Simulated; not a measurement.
C4H6GeS2 (SMILES [SH][GeH2][c]1cccs1)

Input

```
basis:
  gaussian:
    orbitals: def2-SVPD
crystal:
  periodic: [false, false, false]
  atoms:
    - {symbol: C, position_ang: [-0.177787, -0.633391, 0.723287]}
    - {symbol: C, position_ang: [0.859285, -1.267322, 1.372547]}
    - {symbol: C, position_ang: [1.771293, -1.901643, 0.485378]}
    - {symbol: C, position_ang: [1.417083, -1.742126, -0.829807]}
    - {symbol: Ge, position_ang: [-1.642310, 0.328724, 1.540503]}
    - {symbol: S, position_ang: [-0.995076, 0.964600, 3.576548]}
    - {symbol: S, position_ang: [-0.019469, -0.818839, -0.984849]}
    - {symbol: H, position_ang: [0.046734, 1.695039, 3.121383]}
    - {symbol: H, position_ang: [-2.029689, 1.534030, 0.665270]}
    - {symbol: H, position_ang: [-2.867069, -0.564877, 1.790323]}
    - {symbol: H, position_ang: [0.957038, -1.263914, 2.460076]}
    - {symbol: H, position_ang: [2.657053, -2.451954, 0.806000]}
    - {symbol: H, position_ang: [1.929784, -2.116733, -1.715314]}
hamiltonian:
  xc: pbe0
output: {forces: true, orbitals: {seedname: orbitals}}
```

Command:

```sh
dft run input.yaml --threads 4 --pin off --max-ram 7830MiB --events-out events.jsonl --progress --plain --runs-dir runs
```

Geometry: PBE0-D3(BJ)/def2-SVP.

Computed with isolated molecule in a Gaussian basis; Kohn-Sham density functional theory, functional PBE0.

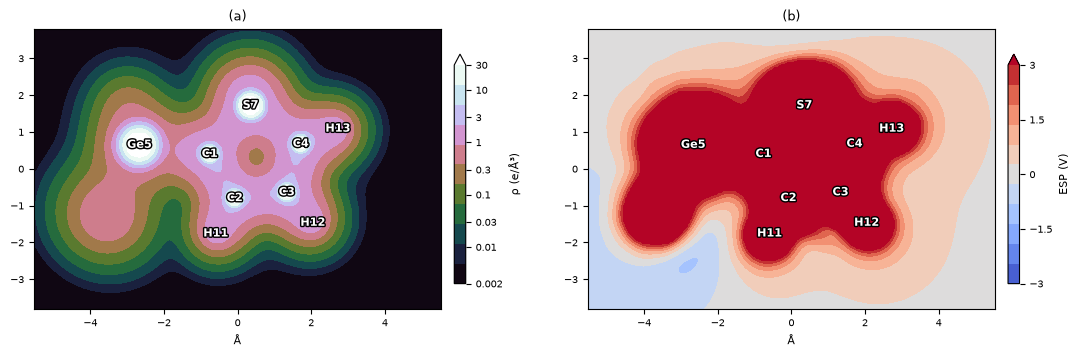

Figure 1. (a) electron density; (b) electrostatic potential on the plane of atoms C2, C1 and S7.

Q: Read the bonding off the picture.

A: The plane passes through C, Ge, S and H nuclei. C–C (1.37 Å): ρ at the midpoint is about 2.1 e/Å³. C–S (1.71 Å): ρ at the midpoint is about 1.5 e/Å³. C–Ge (1.93 Å): ρ at the midpoint is about 0.9 e/Å³. C–H (1.09 Å): ρ at the midpoint is about 2 e/Å³. C–C (1.42 Å): the density is about 2 e/Å³ at the midpoint. In this plane, outside the dense part of the molecule, the potential is most negative (−0.9 V) near S6, which lies off the plane.

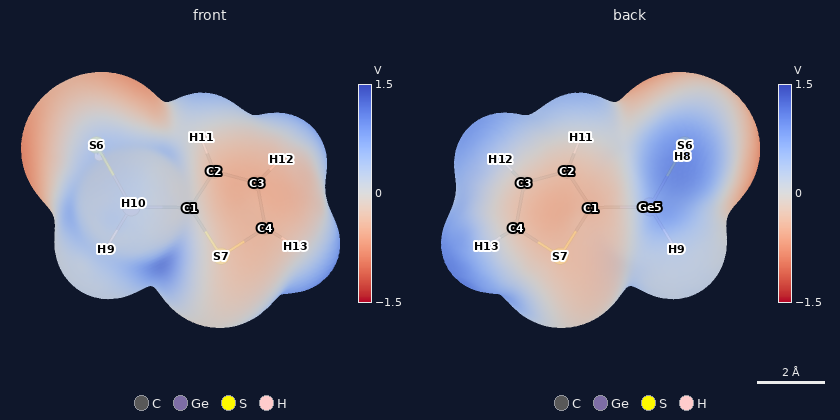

Figure 2. The electrostatic potential painted on the density surface at 0.001 e/bohr³, seen from the front and from behind; red is negative and blue positive.

Q: Which sites attract a positive test charge, and which a negative one?

A: A positive charge is drawn to the negative regions and a negative charge to the positive ones. The most negative region (about −0.8 V) lies over S6, the most positive (about +1.0 V) over Ge5, H8 and H13.

Q: How polar is the molecule by this calculation?

A: Its dipole moment is 1.59 D.

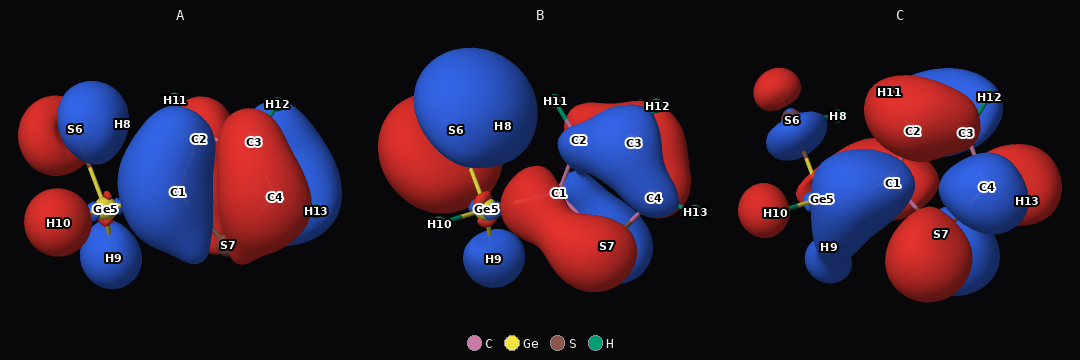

Figure 3. Three frontier orbitals at ±0.06 Å⁻³ᐟ² (red and blue are the two phases), in no order.

Q: Order the three orbitals by energy and name them.

A: B is the HOMO−1 (−7.46 eV). It lies mainly on S6 (about 60 %), S7 (about 10 %), C3 (about 10 %) and Ge5 (about 5 %). A is the HOMO (−7.09 eV). It lies mainly on C1 (about 25 %), C4 (about 25 %), C2 (about 10 %), C3 (about 10 %) and S6 (about 5 %). C is the LUMO (−0.96 eV). By Hirshfeld shares it lies mainly on S7 (about 20 %), C4 (about 20 %), C1 (about 20 %), C2 (about 15 %), Ge5 (about 10 %) and C3 (about 10 %).

Q: What is the HOMO–LUMO gap?

A: 6.13 eV between the orbital energies.

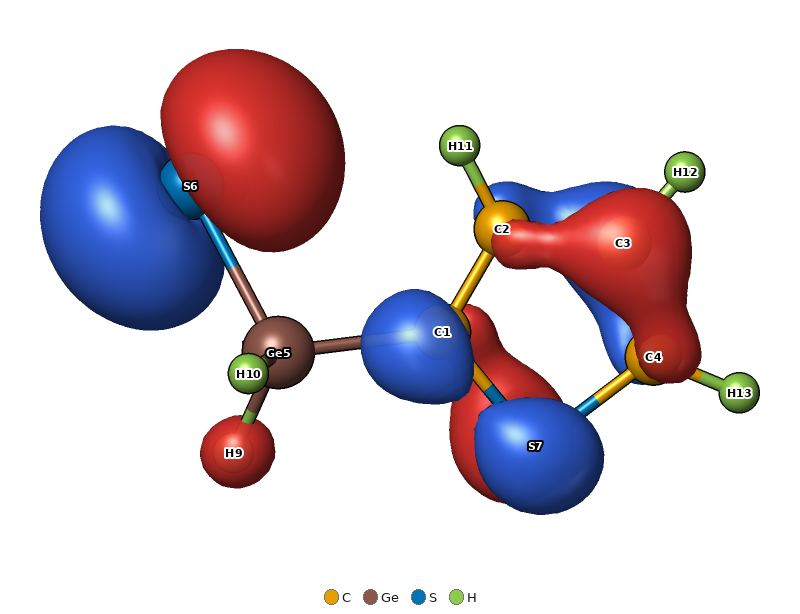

Figure 4. The HOMO−1 at ±0.1 Å⁻³ᐟ² (blue and red are the two phases), seen at a tilt.

Q: Describe this orbital and give its energy.

A: It lies mainly on S6 (about 60 %), S7 (about 10 %), C3 (about 10 %) and Ge5 (about 5 %). Its energy is −7.46 eV.

Cost: the run behind this (13 atoms in its input) took 8.7 s on 4 threads of Arm Neoverse V1. The host was shared, so the time is rough. The program was a development build.
